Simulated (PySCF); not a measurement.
## Atomic calculation, with input and output: Rn⁺

Rn⁺, configuration 1s2 2s2 2p6 3s2 3p6 3d10 4s2 4p6 4d10 4f14 5s2 5p6 5d10 6s2 6p4 6d1, multiplicity 4. Computed at this level: unrestricted PBE0, aug-cc-pwCVDZ-PP with ECP60, scalar-relativistic core potential (PySCF).

### Input file
```python
from pyscf import gto, scf, dft, mp, cc
mol = gto.M(atom="Rn 0 0 0", charge=1, spin=3, symmetry="D2h",
            basis="aug-cc-pwCVDZ-PP",
            ecp="aug-cc-pwCVDZ-PP")
mf = dft.UKS(mol, xc="PBE0")
mf.irrep_nelec = {'Ag': (4, 4), 'B1g': (1, 1), 'B2g': (2, 1), 'B3g': (1, 1), 'B1u': (2, 1), 'B2u': (2, 2), 'B3u': (2, 1)}
mf.kernel()
```

The script is an equivalent of what the driver set up; the driver started from orbitals of its own, so the log can be shorter than this script's would be, and it computed the properties (radii, ⟨L²⟩, response) afterwards. It held the occupations shell by shell, which the script's counts by irreducible representation don't always enforce.

Hardware: 1 CPU thread, shared host.

### Output (extracts)
```
damping factor = 0
level_shift factor = 0
DIIS = <class 'pyscf.scf.diis.CDIIS'>
diis_start_cycle = 1
diis_space = 10
diis_damp = 0
SCF conv_tol = 1e-09
SCF conv_tol_grad = None
number electrons alpha = 14  beta = 11
XC functionals = PBE0
    C. Adamo and V. Barone.,  J. Chem. Phys. 110, 6158 (1999)
    M. Ernzerhof and G. E. Scuseria.,  J. Chem. Phys. 110, 5029 (1999)
cycle= 1 E= -287.846824623464  delta_E= -0.00547  |g|= 0.0144  |ddm|= 0.527
cycle= 2 E= -287.846890928632  delta_E= -6.63e-05  |g|= 0.00923  |ddm|= 0.0509
cycle= 3 E= -287.846909765321  delta_E= -1.88e-05  |g|= 0.000416  |ddm|= 0.0206
cycle= 4 E= -287.846909849123  delta_E= -8.38e-08  |g|= 8.05e-05  |ddm|= 0.0014
cycle= 5 E= -287.846909852024  delta_E= -2.9e-09  |g|= 3.36e-06  |ddm|= 0.000246
cycle= 6 E= -287.846909852034  delta_E= -9.32e-12  |g|= 2.52e-07  |ddm|= 1.83e-05
converged SCF energy = -287.846909852034  <S^2> = 3.751963  2S+1 = 4.0009814
```

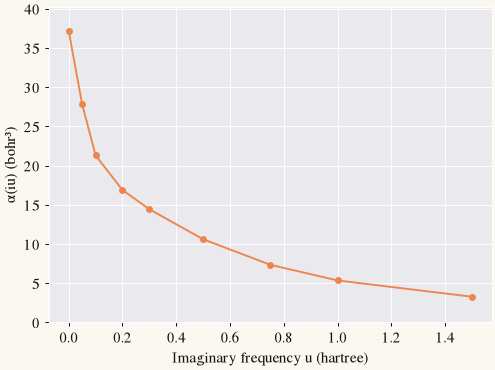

**Figure 1.** Dipole polarisability at imaginary frequency of Rn⁺ ([Xe] 4f¹⁴ 5d¹⁰ 6s² 6p⁴ 6d). Coupled response at the PBE0 level; PySCF, aug-cc-pwCVDZ-PP with a 60-electron core potential, unrestricted single determinants, no spin-orbit coupling. The static dipole polarisability is 37.2 bohr³; α(iu) falls to half of it near u = 0.15 hartree. The Casimir–Polder integral gives C₆ = 215 hartree bohr⁶ for two such species.

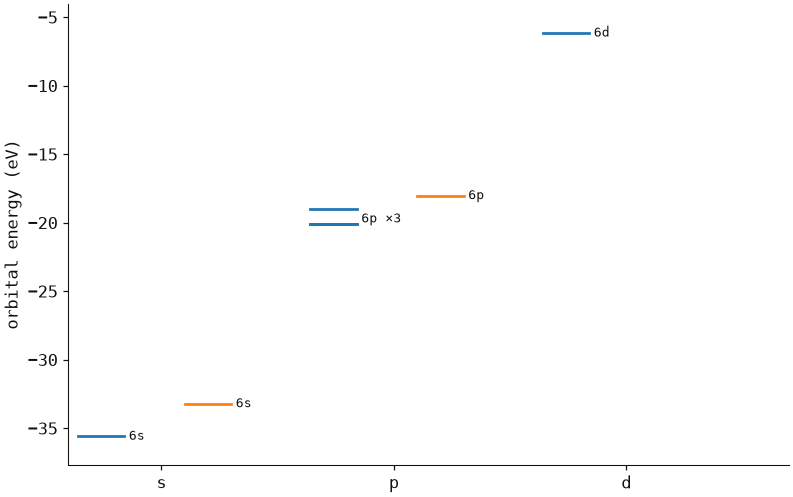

**Figure 2.** Orbital energies of the mean field, from the top down to −35.6 eV, by angular momentum, α spin at the left of each column and β at the right; ×n counts the orbitals under one label. Empty levels that the record names by l alone aren't drawn. The highest filled orbital is 6d α at −6.14 eV, the lowest empty one p β at −15.2 eV.

### Results in brief

- outcome: converged
- total energy (valence electrons, under a core potential): −287.846910 hartree
- ⟨S²⟩: 3.752
- ⟨L²⟩: 8.00
- static polarisability: 37.2 bohr³
- C₆ of the like pair: 215 hartree bohr⁶
- SCF iterations: 6
- CPU time: 5 s (integrals apart)

### Notes

This is not the ground configuration of the species. ⟨L²⟩ departs from that of the intended term, so the determinant mixes terms. Caveats: determinant is not a pure L term; close to jj coupling, the high-spin determinant is a model state.
